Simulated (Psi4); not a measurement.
# Run report: HIO (charge +1), geometry relaxation (part 1 of 4)

System: HIO (hypoiodous acid), charge +1, multiplicity 2.
Method: PBE/3-21G, UKS, dispersion D4 (Psi4 1.11).

The geometry was optimised with PBE/3-21G.

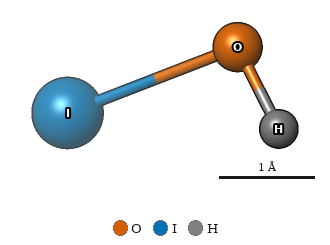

Figure 1. The starting structure (ball-and-stick view, seen at a tilt).

**Input (run.py)**
```python
import psi4

psi4.set_memory('1600 MB')
psi4.set_num_threads(1)
psi4.set_output_file('run.log', False)

with open('hio.xyz') as f:
    atoms = ''.join(f.readlines()[2:])
mol = psi4.geometry('1 2\n' + atoms + 'symmetry c1')

psi4.set_options({
    'reference': 'uks',
    'scf_type': 'pk',
})

e_tot = psi4.optimize('pbe-d4/3-21G', molecule=mol)
print('E =', round(e_tot, 9))
mol.save_xyz_file('final.xyz', False)
```

**File hio.xyz**
```
3
HIO
O     -0.464913    -0.522862    -0.307599
I      1.263210     0.132969     0.706145
H     -0.957784     0.349613    -0.490065
```

Run on 1 thread of Intel Xeon @ 2.50GHz (Skylake/Cascade Lake), 64 GiB of memory available, shared host.

Command:
```bash
python run.py
```

**Log**
```
-----------------------------------------

    			 OPTKING 3.0: for geometry optimizations

    			        with contributions from

    			-----------------------------------------

		 -- Optimization Parameters --
	GEOM_MAXITER                   =              50
	ALG_GEOM_MAXITER               =              50
	PRINT                          =               1
	OPT_TYPE                       =             MIN
	STEP_TYPE                      =             RFO
	PROGRAM                        =            PSI4
	STEEPEST_DESCENT_TYPE          =         OVERLAP
	CONJUGATE_GRADIENT_TYPE        =        FLETCHER
	OPT_COORDINATES                =        INTERNAL
	RFO_FOLLOW_ROOT                =           False
	RFO_ROOT                       =               0
	ACCEPT_SYMMETRY_BREAKING       =           False
	DYNAMIC_LVL                    =               0
	DYNAMIC_LVL_MAX                =               0
	IRC_STEP_SIZE                  =             0.2
	IRC_DIRECTION                  =         FORWARD
	IRC_POINTS                     =              20
	IRC_MODE                       =          NORMAL
	IRC_CONVERGENCE                =            -0.7
	INTRAFRAG_STEP_LIMIT           =             0.5
	INTRAFRAG_STEP_LIMIT_MIN       =           0.001
	INTRAFRAG_STEP_LIMIT_MAX       =             1.0
	INTERFRAG_STEP_LIMIT           =             0.5
	INTERFRAG_STEP_LIMIT_MIN       =           0.001
	INTERFRAG_STEP_LIMIT_MAX       =             1.0
	ENSURE_BT_CONVERGENCE          =           False
	SIMPLE_STEP_SCALING            =           False
	CONSECUTIVE_BACKSTEPS          =               0
	RFO_NORMALIZATION_MAX          =             100
	RSRFO_ALPHA_MAX                =     100000000.0
	PRINT_TRAJECTORY_XYZ_FILE      =           False
	WRITE_TRAJECTORY               =           False
	FROZEN_DISTANCE                =
	FROZEN_BEND                    =
gradient() will perform analytic gradient computation.

   => Loading Basis Set <=

    Name: 3-21G
    Role: ORBITAL
    Keyword: BASIS

   => PBE-D4(BJ,EEQ)ATM: Empirical Dispersion <=

        a1 =       0.385750
        a2 =       4.806885
       alp =      16.000000
        s6 =       1.000000
        s8 =       0.959481
        s9 =       1.000000
        ga =       3.000000
        gc =       2.000000
        wf =       6.000000

         ---------------------------------------------------------
                                   SCF
                              UKS Reference
                        1 Threads,   1525 MiB Core
         ---------------------------------------------------------

  ==> Geometry <==

    Molecular point group: c1
    Full point group: Cs

    Geometry (in Angstrom), charge = 1, multiplicity = 2:

       Center              X                  Y                   Z               Mass
    ------------   -----------------  -----------------  -----------------  -----------------
         O           -1.762422717234    -0.586726590455    -0.000000000000    15.994914619570
         I            0.240259242791     0.071654202262     0.000000000000   126.904471900000
         H           -2.282312272600     0.289140488298    -0.000000000000     1.007825032230

  Running in c1 symmetry.

  Rotational constants: A =     18.23419  B =      0.24947  C =      0.24610 [cm^-1]
  Rotational constants: A = 546647.22490  B =   7478.77671  C =   7377.83919 [MHz]
  Nuclear repulsion =  121.664930522153753

  Charge       = 1
  Multiplicity = 2
  Electrons    = 61
  Nalpha       = 31
  Nbeta        = 30

  ==> Algorithm <==

  SCF Algorithm Type is PK.
  DIIS enabled.
  MOM disabled.
  Fractional occupation disabled.
  Guess Type is SAD.
  Energy threshold   = 1.00e-08
  Density threshold  = 1.00e-08
  Integral threshold = 1.00e-12

  ==> Primary Basis <==

  Basis Set: 3-21G
    Blend: 3-21G
    Number of shells: 20
    Number of basis functions: 44
    Number of Cartesian functions: 44
    Spherical Harmonics?: false
    Max angular momentum: 2

  ==> DFT Potential <==

   => LibXC <=

    Version 7.1.2

   => Composite Functional: PBE-D4BJEEQATM <=

    PBE GGA Exchange-Correlation Functional

    Deriv               =              1
    GGA                 =           TRUE
    Meta                =          FALSE

    Exchange Hybrid     =          FALSE
    MP2 Hybrid          =          FALSE

   => Exchange Functionals <=

    1.0000     XC_GGA_X_PBE

   => Correlation Functionals <=

    1.0000     XC_GGA_C_PBE

   => LibXC Density Thresholds  <==

    XC_GGA_C_PBE:  1.00E-12
    XC_GGA_X_PBE:  1.00E-15

   => Molecular Quadrature <=

    Radial Scheme          =       TREUTLER
    Pruning Scheme         =           NONE
    Nuclear Scheme         =       TREUTLER

    Blocking Scheme        =         OCTREE
    BS radius alpha        =              1
 [ 0.02141334  0.01168198  0.00000000]
 [ 0.01322499 -0.00435963  0.00000000]]
	   0.116225   0.000000   0.000000
	   0.000000   0.445715   0.000000
	   0.000000   0.000000   0.160000

	         Geometry (au)                                       Gradient (au)
  -3.3304962529  -1.1087525665  -0.0000000000		  -0.0345240555  -0.0073125741   0.0000000000
   0.4540241680   0.1354068180   0.0000000000		   0.0214133403   0.0116819784   0.0000000000
  -4.3129451280   0.5463963347  -0.0000000000		   0.0132249909  -0.0043596309   0.0000000000

	        --- Internal Coordinate Step in ANG or DEG, aJ/ANG or AJ/DEG ---
	-------------------------------------------------------------------------------
	           Coordinate      Previous         Force          Change          New
	           ----------      --------        ------          ------        ------
	               R(1,2)       2.10813       -0.19732       -0.10306       2.00507
	               R(1,3)       1.01854        0.08632        0.01225       1.03080
	             B(2,1,3)     102.49390        0.00134        6.03132     108.52521
	-------------------------------------------------------------------------------

	                            ===> Fragment 1 <==

	 Z (Atomic Numbers)          Masses                          Geom
	       8.000000            15.994915         -3.22009817 -1.04637371 -0.00000000
	      53.000000            126.904472         0.39476654  0.08919174  0.00000000
	       1.000000             1.007825         -4.36408559  0.53023256 -0.00000000

	 - Coordinate -           - BOHR/RAD -       - ANG/DEG -
	 R(1,2)           =         3.789031           2.005069
	 R(1,3)           =         1.947921           1.030795
	 B(2,1,3)         =         1.894122         108.525212

	                                 ==> Convergence Check <==

	Measures of convergence in internal coordinates in au.

	Criteria marked as inactive (o), active & met (*), and active & unmet ( ).

	----------------------------------------------------------------------------------------------~
	   Step    Total Energy     Delta E     Max Force     RMS Force      Max Disp      RMS Disp   ~
	----------------------------------------------------------------------------------------------~
	  Convergence Criteria     1.00e-06 *    3.00e-04 *             o    1.20e-03 *             o~
	----------------------------------------------------------------------------------------------~
	     1   -6964.88994883   -6.96e+03      2.40e-02      1.82e-02 o    1.95e-01      1.29e-01 o  ~
	----------------------------------------------------------------------------------------------

 [-0.00724644  0.00015700 -0.00000000]
 [ 0.00368288  0.00265637  0.00000000]]

 	   0.169149  -0.008731   0.021667
	  -0.008731   0.444461  -0.014255
	   0.021667  -0.014255   0.126531

	   0.169149  -0.008731   0.021667
	  -0.008731   0.444461  -0.014255
	   0.021667  -0.014255   0.126531

	         Geometry (au)                                       Gradient (au)
  -3.1797541792  -1.0124390238  -0.0000000000		   0.0036968702  -0.0027986595  -0.0000000000
   0.4351105269   0.1231264244   0.0000000000		  -0.0072464439   0.0001569999  -0.0000000000
  -4.3237416032   0.5641672458  -0.0000000000		   0.0036828796   0.0026563728   0.0000000000

	Current energy:     -6964.8933603452
	Energy change for the previous step:
		Actual       :        -0.0034115130
		Projected    :        -0.0033774119

	        --- Internal Coordinate Step in ANG or DEG, aJ/ANG or AJ/DEG ---
	-------------------------------------------------------------------------------
	           Coordinate      Previous         Force          Change          New
	           ----------      --------        ------          ------        ------
	               R(1,2)       2.00507        0.05695        0.01730       2.02237
	               R(1,3)       1.03080       -0.00012        0.00140       1.03220
	             B(2,1,3)     108.52521        0.00067        3.65128     112.17649
	-------------------------------------------------------------------------------

	                            ===> Fragment 1 <==

	 Z (Atomic Numbers)          Masses                          Geom
	       8.000000            15.994915         -3.17156992 -0.97749254 -0.00000000
	      53.000000            126.904472         0.49316156  0.10661764  0.00000000
	       1.000000             1.007825         -4.38997689  0.54572955 -0.00000000

	 - Coordinate -           - BOHR/RAD -       - ANG/DEG -
	 R(1,2)           =         3.821721           2.022368
	 R(1,3)           =         1.950569           1.032197
	 B(2,1,3)         =         1.957849         112.176488

	                                 ==> Convergence Check <==

	Measures of convergence in internal coordinates in au.

	Criteria marked as inactive (o), active & met (*), and active & unmet ( ).

	----------------------------------------------------------------------------------------------
	   Step    Total Energy     Delta E     Max Force     RMS Force      Max Disp      RMS Disp
	----------------------------------------------------------------------------------------------
	  Convergence Criteria     1.00e-06 *    3.00e-04 *             o    1.20e-03 *             o
	----------------------------------------------------------------------------------------------
	     2   -6964.89336035   -3.41e-03      8.78e-03      6.45e-03 o    6.37e-02      4.14e-02 o  ~
	----------------------------------------------------------------------------------------------

 [ 0.00330156  0.00014384  0.00000000]
 [-0.00189769 -0.00008872 -0.00000000]]

 	   0.184712   0.004137   0.053471
	   0.004137   0.447789   0.004374
	   0.053471   0.004374   0.172591

	   0.184712   0.004137   0.053471
	   0.004137   0.447789   0.004374
	   0.053471   0.004374   0.172591

	         Geometry (au)                                       Gradient (au)
  -3.2232079728  -0.9666893653  -0.0000000000		  -0.0012647550  -0.0000427401   0.0000000000
   0.4415235035   0.1174208129   0.0000000000		   0.0033015622   0.0001438370   0.0000000000
  -4.4416149428   0.5565327241  -0.0000000000		  -0.0018976949  -0.0000887178  -0.0000000000

	Current energy:     -6964.8935995261
	Energy change for the previous step:
		Actual       :        -0.0002391809
		Projected    :        -0.0003928609

	        --- Internal Coordinate Step in ANG or DEG, aJ/ANG or AJ/DEG ---
	-------------------------------------------------------------------------------
	           Coordinate      Previous         Force          Change          New
	           ----------      --------        ------          ------        ------
	               R(1,2)       2.02237       -0.02602       -0.00693       2.01543
	               R(1,3)       1.03220       -0.00945       -0.00122       1.03098
	             B(2,1,3)     112.17649       -0.00023       -0.77959     111.39690
	-------------------------------------------------------------------------------

	                            ===> Fragment 1 <==

	 Z (Atomic Numbers)          Masses                          Geom
	       8.000000            15.994915         -3.22319706 -0.97335062 -0.00000000
	      53.000000            126.904472         0.42493946  0.12057093  0.00000000
	       1.000000             1.007825         -4.42504181  0.56004387 -0.00000000

	 - Coordinate -           - BOHR/RAD -       - ANG/DEG -
	 R(1,2)           =         3.808617           2.015433
	 R(1,3)           =         1.948263           1.030976
	 B(2,1,3)         =         1.944243         111.396897

	                                 ==> Convergence Check <==

	Measures of convergence in internal coordinates in au.

	Criteria marked as inactive (o), active & met (*), and active & unmet ( ).

	----------------------------------------------------------------------------------------------
	   Step    Total Energy     Delta E     Max Force     RMS Force      Max Disp      RMS Disp
	----------------------------------------------------------------------------------------------
	  Convergence Criteria     1.00e-06 *    3.00e-04 *             o    1.20e-03 *             o
	----------------------------------------------------------------------------------------------
	     3   -6964.89359953   -2.39e-04      3.16e-03      2.62e-03 o    1.36e-02      1.10e-02 o  ~
	----------------------------------------------------------------------------------------------

 [-0.00008872 -0.00011854 -0.00000000]
 [-0.00030500  0.00015377  0.00000000]]

 	   0.184439   0.004541   0.052022
	   0.004541   0.442609   0.007795
	   0.052022   0.007795   0.172645

	   0.184439   0.004541   0.052022
	   0.004541   0.442609   0.007795
	   0.052022   0.007795   0.172645
```

Cost: the Psi4 run behind this (3 atoms in its input) took 20 s on one thread of Intel Xeon Platinum 8259CL (Skylake/Cascade Lake). The machine was shared with other jobs, which can slow a run.
